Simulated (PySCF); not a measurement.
NMR shielding calculation, with input and output: C₆H₆F₂O₂

System: C₆H₆F₂O₂, SMILES COc1ccc(C(F)F)o1.
Method: GIAO PBE0/pcSseg-1 NMR shielding, non-relativistic, gas phase (PySCF 2.14.0).

The geometry comes from this level: GFN2-xTB. Figures and captions count atoms from 1; the log counts them from 0 in places.

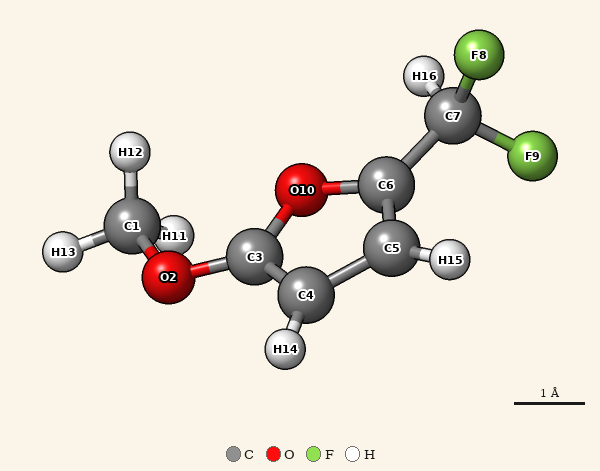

**Figure 1.** The input geometry (ball-and-stick view, seen at a tilt; atoms are numbered from 1 in the order of the input). Bond lengths as drawn: C–C 1.36 to 1.49 Å, C–F 1.36 Å, C–H 1.07 to 1.10 Å and C–O 1.33 to 1.42 Å.

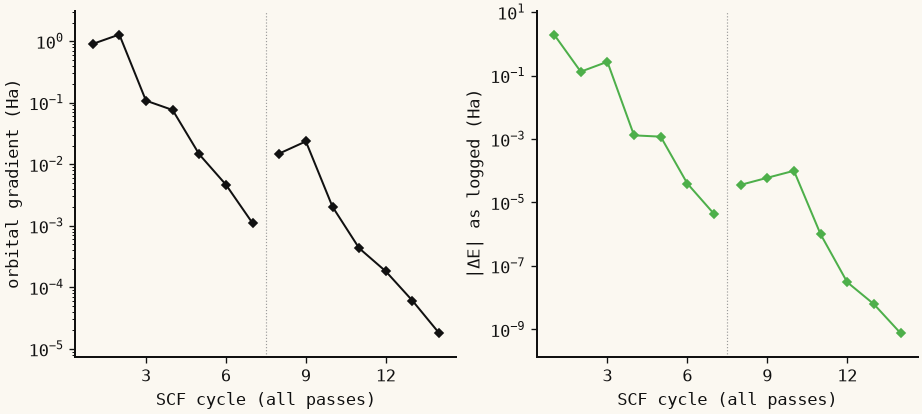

**Figure 2.** Convergence of the self-consistent field: orbital gradient and size of the energy change against the SCF cycle. The dotted line marks the change from a coarse to the final integration grid. The first 7 cycles use a coarse grid, the final grid takes over at cycle 8, and the field converges after 14 cycles in all.

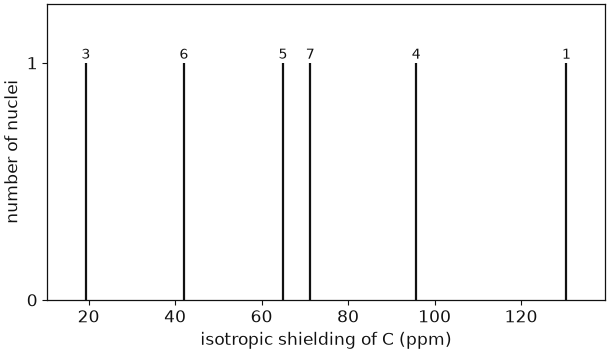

**Figure 3.** Isotropic shieldings of the carbon nuclei in this fixed geometry, labelled by atom number; shielding grows to the right, so chemical shift grows to the left. The least shielded is C3 (19.4 ppm), the most shielded C1 (130.5 ppm).

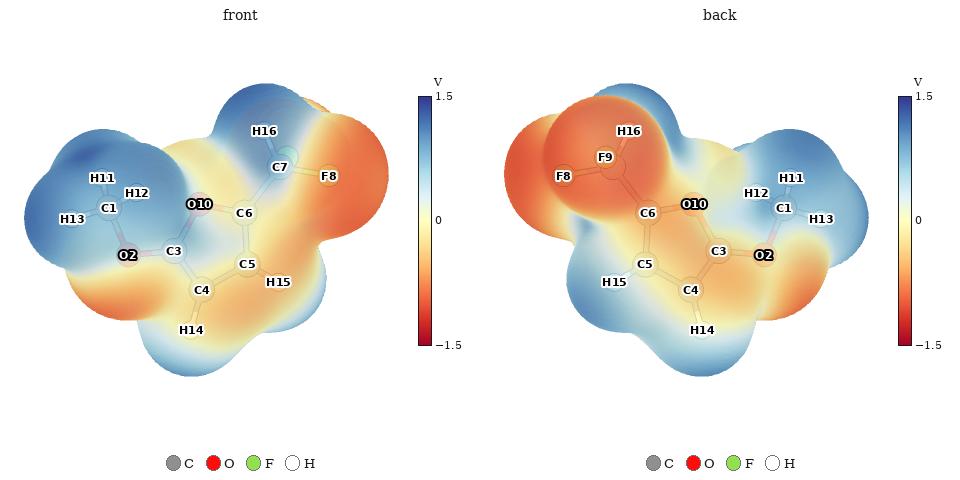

**Figure 4.** The electrostatic potential painted on the density surface at 0.002 e/bohr³, seen at a tilt and from behind; the colour scale runs from red (negative) to blue (positive). Its dipole moment is 3.06 D.

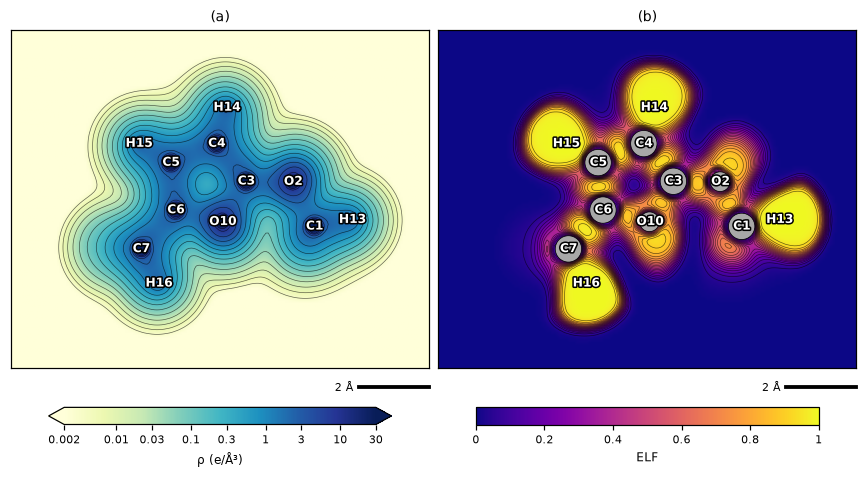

**Figure 5.** (a) total electron density; (b) ELF on the plane of atoms C7, C6 and O10. Grey discs, where drawn, cover atomic cores. The section cuts through C, O and H sites. C–C (1.36 Å): ρ is about 2.2 e/Å³ halfway; the ELF peaks at about 0.95 between the atoms, as expected for localised, shared-pair bonding. C–H (1.07 Å): ρ at the midpoint is about 2.1 e/Å³; the ELF climbs to about 1 towards the hydrogen, as it does in any bond to H; a covalent bond by its length.

The input and output of the run follow.

Input
```
{"job": {"kind": "nmr", "xc": "PBE0", "basis": "pcSseg-1"}, "charge": 0, "multiplicity": 1}
C     -2.671409     0.845990     0.130508
O     -2.205117    -0.458865    -0.165817
C     -0.880755    -0.624680    -0.171568
C     -0.164213    -1.762327    -0.421289
C      1.194067    -1.390156    -0.298544
C      1.209605    -0.063907     0.014915
C      2.315437     0.894118     0.269760
F      3.099589     0.493559     1.306447
F      3.154721     0.991459    -0.796392
O     -0.069531     0.413422     0.094596
H     -2.308934     1.568459    -0.605191
H     -2.350479     1.159448     1.127174
H     -3.756253     0.786516     0.089764
H     -0.561206    -2.725454    -0.658342
H      2.049715    -2.020861    -0.425985
H      1.937164     1.902224     0.498554
```

The first line tells a small driver script what to run in PySCF; the rest is the geometry in Å.

Command:
```bash
OMP_NUM_THREADS=1 python <driver script> task.json out
```

Output
```
coarse grid: 14584 points
cycle   1  E = -581.4314109410  dE =  1.956e+00  |g| = 8.978e-01  |ddm| = 3.782e+00
cycle   2  E = -581.2993422989  dE =  1.321e-01  |g| = 1.277e+00  |ddm| = 1.325e+00
cycle   3  E = -581.5702122110  dE = -2.709e-01  |g| = 1.077e-01  |ddm| = 8.287e-01
cycle   4  E = -581.5715106319  dE = -1.298e-03  |g| = 7.591e-02  |ddm| = 1.407e-01
cycle   5  E = -581.5726940663  dE = -1.183e-03  |g| = 1.444e-02  |ddm| = 6.153e-02
cycle   6  E = -581.5727333887  dE = -3.932e-05  |g| = 4.651e-03  |ddm| = 1.472e-02
cycle   7  E = -581.5727377512  dE = -4.362e-06  |g| = 1.101e-03  |ddm| = 4.073e-03
final grid: 145104 points
cycle   8  E = -581.6659935784  dE = -3.575e-05  |g| = 1.488e-02  |ddm| = 3.535e-02
cycle   9  E = -581.6659337587  dE =  5.982e-05  |g| = 2.345e-02  |ddm| = 2.281e-02
cycle  10  E = -581.6660330803  dE = -9.932e-05  |g| = 2.033e-03  |ddm| = 1.535e-02
cycle  11  E = -581.6660340742  dE = -9.939e-07  |g| = 4.311e-04  |ddm| = 2.108e-03
cycle  12  E = -581.6660341048  dE = -3.056e-08  |g| = 1.815e-04  |ddm| = 4.282e-04
cycle  13  E = -581.6660341110  dE = -6.217e-09  |g| = 6.058e-05  |ddm| = 1.642e-04
cycle  14  E = -581.6660341118  dE = -7.603e-10  |g| = 1.801e-05  |ddm| = 6.001e-05
converged SCF energy = -581.6660341118

GIAO shielding tensors (ppm)
atom      isotropic    diamagn.    paramagn.     s11        s22        s33       span
  0 C      130.493     245.139    -114.646    103.546    107.586    180.346     76.799
  1 O      239.804     394.670    -154.867    132.881    285.970    300.560    167.679
  2 C       19.374     255.664    -236.290    -45.624     35.878     67.869    113.493
  3 C       95.750     253.640    -157.890     41.335     85.168    160.748    119.412
  4 C       64.952     252.979    -188.027    -19.470     48.469    165.858    185.329
  5 C       42.043     259.135    -217.093    -25.513     53.263     98.377    123.890
  6 C       71.259     236.696    -165.438     55.455     70.312     88.009     32.554
  7 F      291.155     468.656    -177.502    182.211    332.147    359.106    176.895
  8 F      291.156     468.645    -177.489    182.136    332.311    359.021    176.885
  9 O       57.750     405.459    -347.709    -57.379     15.680    214.950    272.329
 10 H       27.632      29.940      -2.308     24.029     25.722     33.147      9.118
 11 H       27.630      29.944      -2.315     24.021     25.724     33.144      9.123
 12 H       27.628      27.235       0.394     23.421     25.940     33.524     10.103
 13 H       25.961      31.643      -5.681     22.422     26.718     28.745      6.323
 14 H       24.510      31.827      -7.317     22.246     24.522     26.762      4.516
 15 H       24.896      27.580      -2.684     22.361     24.439     27.888      5.527
```

Summary

```csv
quantity,value
outcome,converged
total energy,−581.666034 hartree
HOMO,−6.28 eV
LUMO,−0.09 eV
dipole moment,3.06 D
"isotropic shielding, C",19.4 to 130.5 ppm
"isotropic shielding, O",57.8 to 239.8 ppm
"isotropic shielding, F",291.2 ppm
"isotropic shielding, H",24.5 to 27.6 ppm
hardware,"1 CPU thread, shared host"
wall time,41 s
peak memory,0.87 GiB
```

Hardware: one thread of Arm Neoverse V1. The machine was shared with other jobs.
